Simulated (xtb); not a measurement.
# SnPN2H7 (SMILES N[P](N)[SnH3]) at GFN2-xTB

Aim: a structure relaxation of SnPN2H7. 

The calculation is run with xtb 6.7.1.

4 further runs of the same task are left out: 2 that didn't finish, 2 set aside as unsound or not needed.

## Step 1: The structure to begin with

SnPN2H7: 11 atoms, total charge 0, spin state singlet. As SMILES, `N[P](N)[SnH3]`. Geometry: relaxed at PBE0-D4/def2-TZVP. This is a higher conformer, about 33 kJ/mol above the lowest found by a separate search. The run starts from this shape.

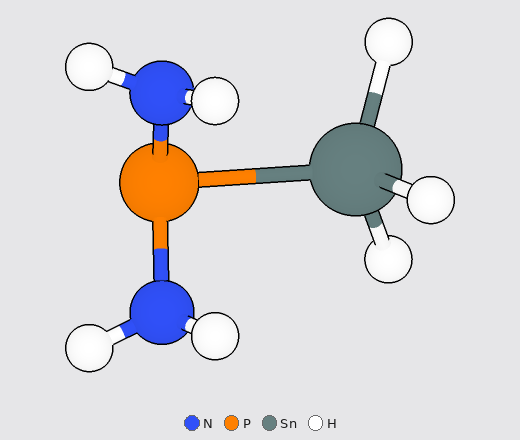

Viewed from a chosen angle; nitrogen blue, phosphorus orange, tin teal, hydrogen white.

## Step 2: A structure relaxation at GFN2-xTB

Contents of geom.xyz:

```xyz
11

N     -1.18910     1.12400     0.70860
P     -0.82480    -0.53050     0.51910
N      0.56400    -0.95500     1.41210
Sn     0.29770    -0.33950    -1.71120
H     -0.47600     1.83380     0.62300
H     -1.85170     1.34660     1.43590
H      0.39580    -1.31720     2.33840
H      1.40350    -0.39490     1.37710
H     -0.78800     0.22480    -2.90160
H      0.94600    -1.84000    -2.20340
H      1.58820     0.79100    -1.57740
```

Run with:

```sh
xtb --opt vtight --gfn 2 --chrg 0 -- geom.xyz > out.txt
```

Standard output:

```text
* xtb version 6.7.1
   ID    Z sym.   atoms
    1    7 N      1, 3
    2   15 P      2
    3   50 Sn     4
    4    1 H      5-11

           -------------------------------------------------
          |                Calculation Setup                |
           -------------------------------------------------

          program call               : xtb --opt vtight --gfn 2 --chrg 0 -- geom.xyz
          coordinate file            : geom.xyz
          omp threads                :                     1

           -------------------------------------------------
          |                 G F N 2 - x T B                 |
           -------------------------------------------------

      * Hamiltonian:
        H0-scaling (s, p, d)           1.850000    2.230000    2.230000
        zeta-weighting                 0.500000
      * Dispersion:
        s8                             2.700000
        a1                             0.520000
        a2                             5.000000
        s9                             5.000000
      * Repulsion:
        kExp                           1.500000    1.000000
        rExp                           1.000000
      * Coulomb:
        alpha                          2.000000
        third order                    shell-resolved
        anisotropic                    true
        a3                             3.000000
        a5                             4.000000
        cn-shift                       1.200000
        cn-exp                         4.000000
        max-rad                        5.000000

          ...................................................
          :                      SETUP                      :
          :.................................................:
          :  # basis functions                  35          :
          :  # atomic orbitals                  33          :
          :  # shells                           17          :
          :  # electrons                        26          :
          :  max. iterations                   250          :
          :  Hamiltonian                  GFN2-xTB          :
          :  restarted?                      false          :
          :  GBSA solvation                  false          :
          :  PC potential                    false          :
          :  electronic temp.          300.0000000     K    :
          :  accuracy                    1.0000000          :
          :  -> integral cutoff          0.2500000E+02      :
          :  -> integral neglect         0.1000000E-07      :
          :  -> SCF convergence          0.1000000E-05 Eh   :
          :  -> wf. convergence          0.1000000E-03 e    :
          :  Broyden damping             0.4000000          :
          :  net charge                          0          :
          :  unpaired electrons                  0          :
          ...................................................

 iter      E             dE          RMSdq      gap      omega  full diag
   1    -13.9228540 -0.139229E+02  0.771E+00    2.35       0.0  T
   2    -14.0065696 -0.837157E-01  0.128E+01    3.93       1.0  T
   3    -14.1028686 -0.962990E-01  0.829E+00    3.95       1.0  T
[... 9 lines of this table left out ...]
  13    -14.1238441 -0.179556E-09  0.188E-04    3.99     160.2  T

   *** convergence criteria satisfied after 13 iterations ***

         #    Occupation            Energy/Eh            Energy/eV
      -------------------------------------------------------------
         1        2.0000           -0.7565819             -20.5876
       ...           ...                  ...                  ...
         7        2.0000           -0.5163356             -14.0502
         8        2.0000           -0.4570802             -12.4378
         9        2.0000           -0.4381604             -11.9230
[... 8 lines of this table left out ...]
        18                         -0.1158722              -3.1530
       ...                                ...                  ...
        33                          0.8851985              24.0875
      -------------------------------------------------------------
                  HL-Gap            0.1466428 Eh            3.9904 eV
             Fermi-level           -0.2966926 Eh           -8.0734 eV

 SCC (total)                   0 d,  0 h,  0 min,  0.008 sec
 SCC setup                      ...        0 min,  0.000 sec (  1.523%)
 Dispersion                     ...        0 min,  0.000 sec (  0.710%)
 classical contributions        ...        0 min,  0.000 sec (  0.289%)
 integral evaluation            ...        0 min,  0.001 sec ( 18.173%)
 iterations                     ...        0 min,  0.004 sec ( 52.151%)
 molecular gradient             ...        0 min,  0.002 sec ( 25.999%)
 printout                       ...        0 min,  0.000 sec (  1.034%)

[... 3 lines left out ...]
         :: total energy             -14.016119534642 Eh    ::
[... 40 lines left out ...]
          :   grad. convergence          0.2000000E-03 Eh/α :
[... 43 lines left out ...]
 * total energy  :   -14.0177555 Eh     change       -0.1635928E-02 Eh
[... 33 lines left out ...]
 * total energy  :   -14.0202800 Eh     change       -0.1184255E-02 Eh
[... 33 lines left out ...]
 * total energy  :   -14.0211837 Eh     change       -0.3408558E-03 Eh
[... 33 lines left out ...]
 * total energy  :   -14.0218274 Eh     change       -0.3421108E-03 Eh
[... 33 lines left out ...]
 * total energy  :   -14.0220273 Eh     change       -0.1582407E-03 Eh
[... 33 lines left out ...]
 * total energy  :   -14.0221681 Eh     change       -0.5212140E-04 Eh
[... 35 lines left out ...]
 * total energy  :   -14.0221762 Eh     change        0.3602577E-04 Eh
[... 33 lines left out ...]
 * total energy  :   -14.0222487 Eh     change       -0.4766928E-05 Eh
[... 33 lines left out ...]
 * total energy  :   -14.0222659 Eh     change       -0.1904597E-05 Eh
[... 33 lines left out ...]
 * total energy  :   -14.0223100 Eh     change       -0.1806231E-04 Eh
[... 48 lines left out ...]
 * total energy  :   -14.0223428 Eh     change       -0.1643038E-04 Eh
[... 37 lines left out ...]
 * total energy  :   -14.0223572 Eh     change       -0.4571832E-05 Eh
[... 35 lines left out ...]
 * total energy  :   -14.0223227 Eh     change        0.4843963E-04 Eh
[... 33 lines left out ...]
 * total energy  :   -14.0224249 Eh     change       -0.2239806E-04 Eh
[... 33 lines left out ...]
 * total energy  :   -14.0195100 Eh     change        0.2954634E-02 Eh
[... 33 lines left out ...]
 * total energy  :   -14.0227732 Eh     change       -0.7987763E-04 Eh
[... 33 lines left out ...]
 * total energy  :   -14.0230479 Eh     change       -0.9908790E-04 Eh
[... 33 lines left out ...]
 * total energy  :   -14.0234879 Eh     change       -0.2595752E-03 Eh
[... 33 lines left out ...]
 * total energy  :   -14.0242911 Eh     change       -0.3520920E-03 Eh
[... 33 lines left out ...]
 * total energy  :   -14.0224117 Eh     change        0.1378010E-02 Eh
[... 33 lines left out ...]
 * total energy  :   -14.0247117 Eh     change       -0.7787302E-03 Eh
[... 44 lines left out ...]
 * total energy  :   -14.0254547 Eh     change       -0.2501584E-03 Eh
[... 33 lines left out ...]
 * total energy  :   -14.0257318 Eh     change       -0.2021072E-03 Eh
[... 33 lines left out ...]
 * total energy  :   -14.0258709 Eh     change       -0.7645945E-04 Eh
[... 33 lines left out ...]
 * total energy  :   -14.0259731 Eh     change       -0.5565879E-04 Eh
[... 35 lines left out ...]
 * total energy  :   -14.0260248 Eh     change       -0.2811765E-04 Eh
[... 33 lines left out ...]
 * total energy  :   -14.0260427 Eh     change       -0.4078111E-05 Eh
[... 35 lines left out ...]
 * total energy  :   -14.0260443 Eh     change       -0.3925968E-06 Eh
[... 33 lines left out ...]
 * total energy  :   -14.0260447 Eh     change       -0.1393471E-06 Eh
[... 22 lines left out ...]
   *** GEOMETRY OPTIMIZATION CONVERGED AFTER 59 ITERATIONS ***
[... 18 lines left out ...]
 final structure:
[... 53 lines left out ...]
          :  -> SCF convergence          0.1000000E-05 Eh   :
[... 11 lines left out ...]
   *** convergence criteria satisfied after 3 iterations ***
[... 16 lines left out ...]
 SCC (total)                   0 d,  0 h,  0 min,  0.007 sec
 SCC setup                      ...        0 min,  0.000 sec (  1.198%)
 Dispersion                     ...        0 min,  0.000 sec (  0.554%)
 classical contributions        ...        0 min,  0.000 sec (  0.212%)
 integral evaluation            ...        0 min,  0.002 sec ( 23.536%)
 iterations                     ...        0 min,  0.002 sec ( 26.849%)
 molecular gradient             ...        0 min,  0.003 sec ( 45.238%)
 printout                       ...        0 min,  0.000 sec (  2.214%)

         :::::::::::::::::::::::::::::::::::::::::::::::::::::
         ::                     SUMMARY                     ::
         :::::::::::::::::::::::::::::::::::::::::::::::::::::
         :: total energy             -14.026044712847 Eh    ::
         :: gradient norm              0.000156494342 Eh/a0 ::
         :: HOMO-LUMO gap              3.201362379337 eV    ::
         ::.................................................::
         :: SCC energy               -14.132215032644 Eh    ::
         :: -> isotropic ES            0.020696007009 Eh    ::
         :: -> anisotropic ES          0.001999978620 Eh    ::
         :: -> anisotropic XC          0.009038743305 Eh    ::
         :: -> dispersion             -0.007136184194 Eh    ::
         :: repulsion energy           0.106170319797 Eh    ::
         :: add. restraining           0.000000000000 Eh    ::
         :: total charge               0.000000000000 e     ::
         :::::::::::::::::::::::::::::::::::::::::::::::::::::

           -------------------------------------------------
          |                Property Printout                |
           -------------------------------------------------

    * Orbital Energies and Occupations

         #    Occupation            Energy/Eh            Energy/eV
      -------------------------------------------------------------
         1        2.0000           -0.7427693             -20.2118
         2        2.0000           -0.6831817             -18.5903
         3        2.0000           -0.6247090             -16.9992
[... 20 lines of this table left out ...]
        24                          0.1208216               3.2877
       ...                                ...                  ...
        33                          0.8212224              22.3466
      -------------------------------------------------------------
                  HL-Gap            0.1176479 Eh            3.2014 eV
             Fermi-level           -0.3020130 Eh           -8.2182 eV

     #   Z          covCN         q      C6AA      α(0)
     1   7 N        2.585    -0.283    27.329     7.764
     2  15 P        2.711    -0.050   163.228    23.003
     3   7 N        2.585    -0.283    27.332     7.764
[... 7 lines of this table left out ...]
    11   1 H        0.929    -0.003     3.103     2.754

 Mol. C6AA /au·bohr⁶  :       2651.215064
 Mol. C8AA /au·bohr⁸  :     146796.898222
 Mol. α(0) /au        :         87.825333

Wiberg/Mayer (AO) data.
largest (>0.10) Wiberg bond orders for each atom

 ---------------------------------------------------------------------------
     #   Z sym  total        # sym  WBO       # sym  WBO       # sym  WBO
 ---------------------------------------------------------------------------
     1   7 N    3.246 --     2 P    1.317     6 H    0.951     5 H    0.936
     2  15 P    3.678 --     1 N    1.317     3 N    1.317     4 Sn   0.650
                            11 H    0.117
     3   7 N    3.246 --     2 P    1.317     7 H    0.951     8 H    0.936
     4  50 Sn   2.937 --     9 H    0.775    10 H    0.774    11 H    0.758
                             2 P    0.650
     5   1 H    0.970 --     1 N    0.936
     6   1 H    0.973 --     1 N    0.951
     7   1 H    0.973 --     3 N    0.951
     8   1 H    0.970 --     3 N    0.936
     9   1 H    0.995 --     4 Sn   0.775
    10   1 H    0.995 --     4 Sn   0.774
    11   1 H    1.000 --     4 Sn   0.758     2 P    0.117
 ---------------------------------------------------------------------------

Topologies differ in total number of bonds
Writing topology from bond orders to xtbtopo.mol

molecular dipole:
                 x           y           z       tot (Debye)
 q only:       -0.148       0.149       0.811
   full:       -0.536       0.214       1.976       5.233
molecular quadrupole (traceless):
                xx          xy          yy          xz          yz          zz
 q only:       -0.647      -2.678       0.024       0.113      -0.564       0.623
  q+dip:        0.808      -4.327       2.157       1.640      -1.888      -2.965
   full:       -0.627      -5.723       1.156       1.245      -1.405      -0.529

           -------------------------------------------------
          |                Geometry Summary                 |
           -------------------------------------------------

      molecular mass/u    :      184.7528663
   center of mass at/Å    :        0.0507472      -0.2559139      -0.8396332
  moments of inertia/u·Å² :        0.8169815E+02   0.3489072E+03   0.3895343E+03
rotational constants/cm⁻¹ :        0.2063405E+00   0.4831552E-01   0.4327638E-01

 * 9 selected distances

     #   Z          #   Z                                           value/Å
     1   7 N        2  15 P                                       1.6996279
     2  15 P        3   7 N                                       1.6997666 (max)
     1   7 N        5   1 H                                       1.0144841
     1   7 N        6   1 H                                       1.0133610 (min)
     3   7 N        7   1 H                                       1.0134182
     3   7 N        8   1 H                                       1.0145193
     4  50 Sn       9   1 H                                       1.6916961
     4  50 Sn      10   1 H                                       1.6917917
     4  50 Sn      11   1 H                                       1.6896977

 * 3 distinct bonds (by element types)

   Z      Z             #   av. dist./Å        max./Å        min./Å
   1 H    7 N           4     1.0139457     1.0145193     1.0133610
   7 N   15 P           2     1.6996972     1.6997666     1.6996279
   1 H   50 Sn          3     1.6910618     1.6917917     1.6896977

optimized geometry written to: xtbopt.xyz

           -------------------------------------------------
          | TOTAL ENERGY              -14.026044712847 Eh   |
          | GRADIENT NORM               0.000156494342 Eh/α |
          | HOMO-LUMO GAP               3.201362379337 eV   |
           -------------------------------------------------

------------------------------------------------------------------------
------------------------------------------------------------------------
 total:
 * wall-time:     0 d,  0 h,  0 min,  0.424 sec
 *  cpu-time:     0 d,  0 h,  0 min,  0.421 sec
 * ratio c/w:     0.993 speedup
 SCF:
 * wall-time:     0 d,  0 h,  0 min,  0.008 sec
 *  cpu-time:     0 d,  0 h,  0 min,  0.008 sec
 * ratio c/w:     0.990 speedup
 ANC optimizer:
 * wall-time:     0 d,  0 h,  0 min,  0.403 sec
 *  cpu-time:     0 d,  0 h,  0 min,  0.400 sec
 * ratio c/w:     0.993 speedup
```

Standard error:

```text
normal termination of xtb
```

It also wrote xtbopt.xyz:

```text
11
 energy: -14.026044712847 gnorm: 0.000156494342 xtb: 6.7.1
N           -0.88579622984602        1.24592726233209        0.83798447817129
P           -0.74363604405470       -0.43419443106483        0.62417121536300
N            0.71395646920194       -0.61870958497511        1.47891330332976
Sn           0.28739426276437       -0.35993843611836       -1.73289911538606
H           -0.94463423314522        1.49483756679634        1.81969705936132
H           -1.71233959392403        1.59425373936289        0.36639657710722
H            1.01974404706591       -1.58452916102765        1.45240391231912
H            0.61681236428801       -0.33769285838847        2.44888328712377
H           -0.76063011547753        0.10548328508455       -2.97662850632539
H            0.86923085962203       -1.83269080332378       -2.32840334667824
H            1.60549821350550        0.67035342132239       -1.96991886438601
```

It took 0.45 s on 1 thread of Intel Xeon at 2.70GHz, shared host.

The path in brief:

```
step  energy from the first frame kept (eV)
   0                                 0.0000
   3                                -0.1132
   6                                -0.1460
   9                                -0.1608
  12                                -0.1658
  15                                -0.1668
  18                                -0.1680
  21                                -0.1693
  24                                -0.1701
  27                                -0.1716
  30                                -0.1789
  33                                -0.1885
  36                                -0.2128
  39                                -0.1712
  42                                -0.2472
  45                                -0.2616
  48                                -0.2666
  51                                -0.2695
  54                                -0.2701
  57                                -0.2701
  58                                -0.2701
```

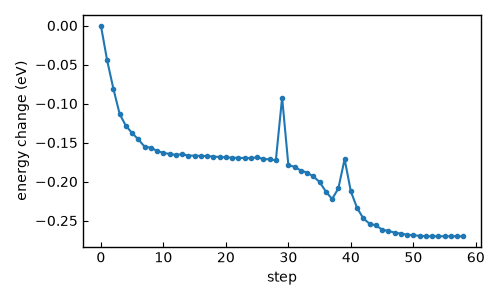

Energy along the run.

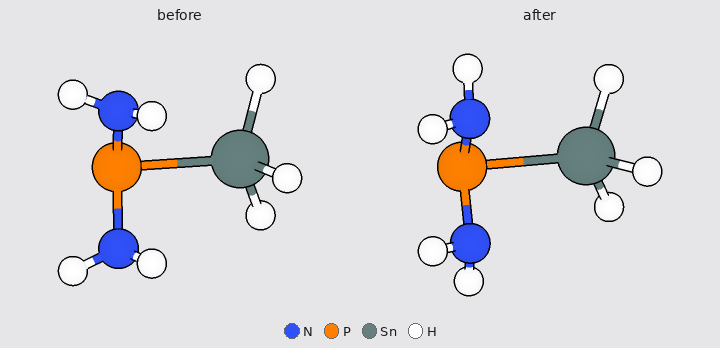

Before and after, at one scale.

After the run. Bond lengths: N1–P2 1.700 Å, P2–N3 1.700 Å, P2–Sn4 2.574 Å, N1–H5 1.014 Å, N1–H6 1.013 Å, N3–H7 1.013 Å, N3–H8 1.015 Å, Sn4–H9 1.692 Å, Sn4–H10 1.692 Å, Sn4–H11 1.690 Å. Some angles: N1–P2–N3 96.6°, N1–P2–Sn4 96.9°, N3–P2–Sn4 96.9°, P2–N1–H5 111.7°, P2–N1–H6 110.5°, P2–N3–H7 110.4°, P2–N3–H8 111.6°, P2–Sn4–H9 115.7°, P2–Sn4–H10 115.8°, P2–Sn4–H11 117.3°.

## Step 3: What came out

At GFN2-xTB:

| quantity | value |
| --- | --- |
| total energy at the end | -14.02604 Eh |
| dipole moment | 5.23 D |
| HOMO energy | -9.82 eV |
| LUMO energy | -6.62 eV |
| HOMO–LUMO gap | 3.20 eV |
| dispersion energy | -18.74 kJ/mol |
| mean polarisability (D4 model) | 87.8 bohr³ |

At the final geometry: Bond lengths: N1–P2 1.700 Å, P2–N3 1.700 Å, P2–Sn4 2.574 Å, N1–H5 1.014 Å, N1–H6 1.013 Å, N3–H7 1.013 Å, N3–H8 1.015 Å, Sn4–H9 1.692 Å, Sn4–H10 1.692 Å, Sn4–H11 1.690 Å. Some angles: N1–P2–N3 96.6°, N1–P2–Sn4 96.9°, N3–P2–Sn4 96.9°, P2–N1–H5 111.7°, P2–N1–H6 110.5°, P2–N3–H7 110.4°, P2–N3–H8 111.6°, P2–Sn4–H9 115.7°, P2–Sn4–H10 115.8°, P2–Sn4–H11 117.3°. The optimisation took 59 steps and changed the energy by -0.270 eV. Mulliken charges run from -0.28 on N3 to +0.16 on H7.
